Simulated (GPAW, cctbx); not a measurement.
# What bonds do to a routine refinement of ZrO₂

ZrO₂, monoclinic, space group P2₁/c (No. 14), a = 5.170 Å, b = 5.242 Å, c = 5.353 Å and β = 99.6°. X-ray intensities were simulated from a density by PBE in GPAW (a 550 eV cutoff and 4 × 4 × 4 k-points), with known thermal motion and noise (60,000 counts for the strongest reflection, and 0.5 % on top), and then refined in cctbx with spherical atoms, as is usual. The goodness of fit tells how far the misfit exceeds the noise, for three ranges of the data; d is the spacing of the reflecting planes.

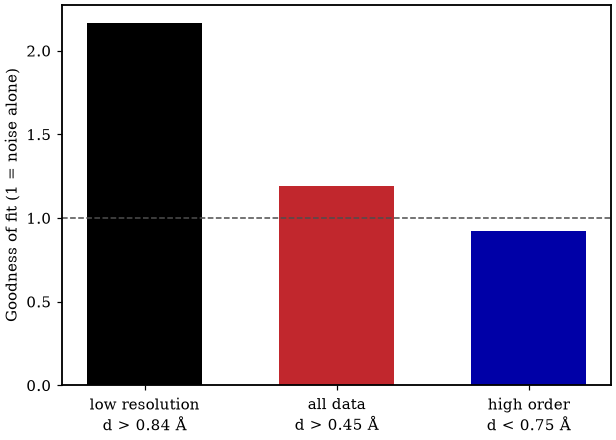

With the low-resolution data alone the goodness of fit is 2.2, with the high-order data 0.9. Electrons moved by bonding scatter mostly to low angles, and spherical atoms can't follow them there. In all three fits the displacement parameters stay within 5 % or three standard uncertainties of the true ones.

Measured cost of the runs behind these results (ZrO2), on shared hosts:

| program | run | level | atoms | k-mesh | cutoff | hardware | runs | wall time |
| --- | --- | --- | --- | --- | --- | --- | --- | --- |
| GPAW | SCF and density | PBE | 12 | 4×4×4 | 550 eV | 8 MPI ranks of Arm Neoverse N1 | 1 | 2.5 min |
| cctbx | simulated reflections | – | – | – | – | 1 thread of Arm Neoverse N1 | 1 | 0.53 s |
| cctbx | refinement | – | – | – | – | 1 thread of Arm Neoverse N1 | 3 | 0.81 to 1.4 s each |

Each time is that of one step. Some steps read the files of earlier runs, which need not all be listed here.
